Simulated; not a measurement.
**BClH2N···H2O (doublet): density, localisation and related maps**

| atom | x (Å) | y (Å) | z (Å) |
| --- | --- | --- | --- |
| B | 0.3657 | 0.0841 | -0.3780 |
| H | -0.0894 | 0.1934 | 1.9681 |
| Cl | 1.5026 | 0.2098 | -1.7151 |
| N | -1.0049 | 0.0051 | -0.4569 |
| H | -1.5503 | -0.0479 | 0.4057 |
| H | -1.5390 | 0.0230 | -1.3248 |
| O | -0.8982 | -0.1773 | 2.4024 |
| H | -0.6350 | -1.0913 | 2.5907 |

Not at a stationary point (largest force 0.7 eV/Å).

Level of theory: UKS B3LYP/def2-SVP.

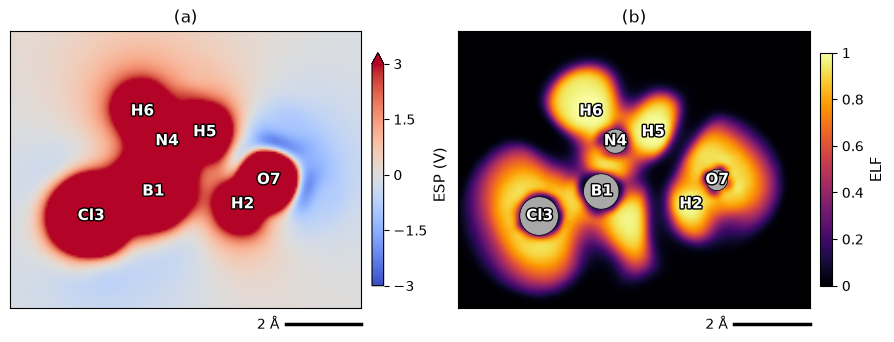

Figure 1. (a) molecular electrostatic potential; (b) electron localisation function on the plane of atoms B1, N4 and H5. Grey discs cover the atomic cores in the ELF map.

Interpret the plot.

Answer. Atoms in the plane: B, H, Cl, N and O. B1···H2 (2.39 Å): the ELF dips to about 0.10 between them. B–N (1.38 Å): the ELF peaks at about 0.90 between the atoms (a short, strongly polar bond). B–Cl (1.76 Å): the ELF peaks at about 0.90 between the atoms: a polar covalent bond. O–H (0.99 Å): the ELF climbs to about 1 towards the hydrogen, as it does in any bond to H; an ordinary covalent bond to hydrogen. N–H (1.02 Å): the ELF climbs to about 1 towards the hydrogen: a covalent bond by its length. The ELF also peaks beside Cl3, B1 and O7, away from the bonds: non-bonding electrons, paired or unpaired. Outside the dense part of the complex the potential is most negative (−2.0 V) near O7.

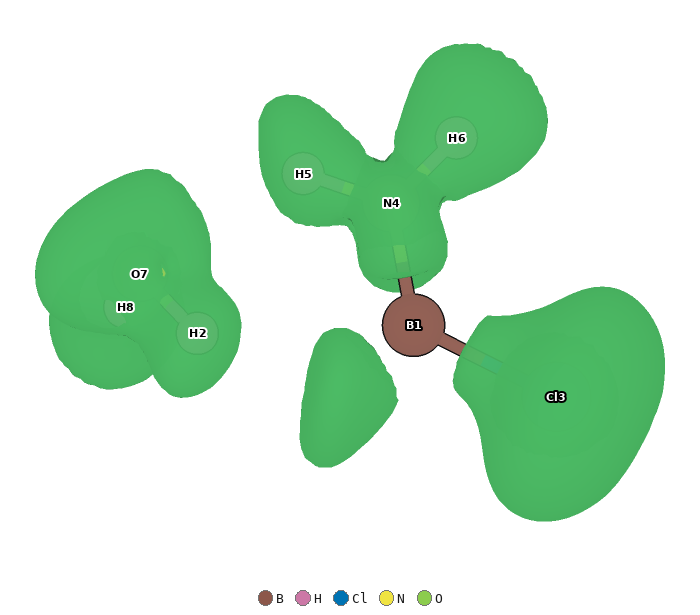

Figure 2. Isosurface of the electron localisation function at 0.75 (green), seen across its widest extent. Only the valence region is drawn (cores and ρ < 0.01 e/Å³ removed).

Describe the localisation domains.

Answer. The surface consists of one region on Cl in which the atom's valence shell and bonds are merged, one lobe on B, pointing away from the bonds (non-bonding electrons), one joined region spread over several atoms (H, N), in which their bonds and any lone pairs are merged and one joined region spread over several atoms (H, O), in which their bonds and any lone pairs are merged.

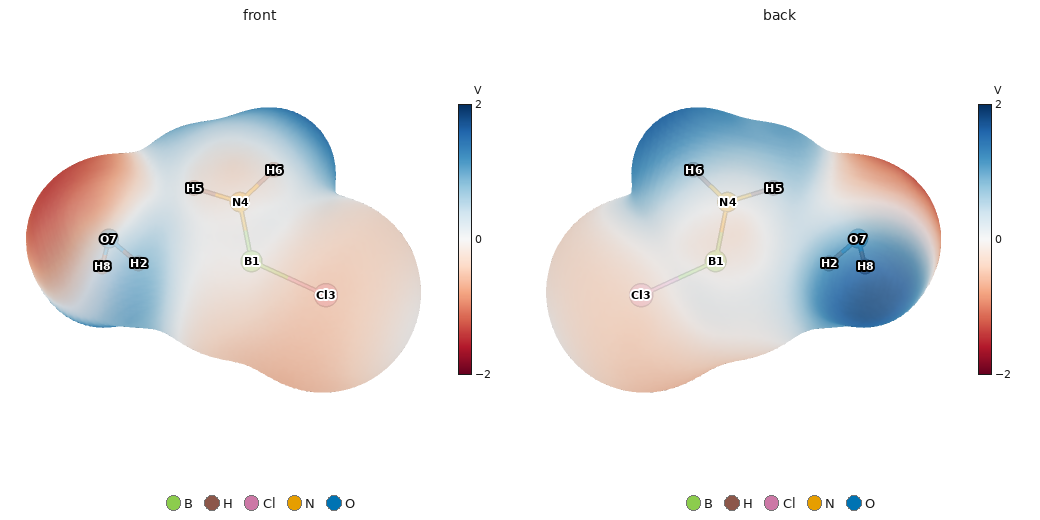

Figure 3. The molecular electrostatic potential painted on the density surface at 0.001 e/bohr³, seen from the front and from behind; red is negative and blue positive.

Where is the surface potential most negative and most positive?

Answer. The most negative region (about −1.3 V, or −30 kcal/mol for a unit charge) lies over O7, the most positive (about +1.8 V, or +42 kcal/mol for a unit charge) over H8. O7 is a likely acceptor of a hydrogen bond.

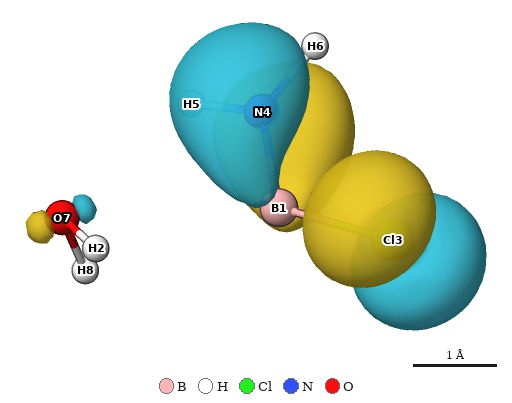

Figure 4. The HOMO−1 (α) at ±0.15 Å⁻³ᐟ² (yellow and cyan are the two phases), seen at a tilt.

Describe this orbital and give its energy.

Answer. By Hirshfeld shares it lies mainly on N4 (about 45 %), Cl3 (about 35 %) and B1 (about 10 %); largely a combination of lone pairs on N4 and Cl3. Its energy is −8.05 eV.

Cost: the B3LYP/def2-SVP relaxation behind this (8 atoms in its input) took 58 s (wall time) on 2 threads of Arm Neoverse V1, with a peak memory of 0.2 GiB. The command was `dft run input.yaml --threads 2 --pin off --max-ram 3072MiB --backend cpu --events-out ev --progress --plain --runs-dir out`. The host was shared, so the time is rough. The program was a development build.
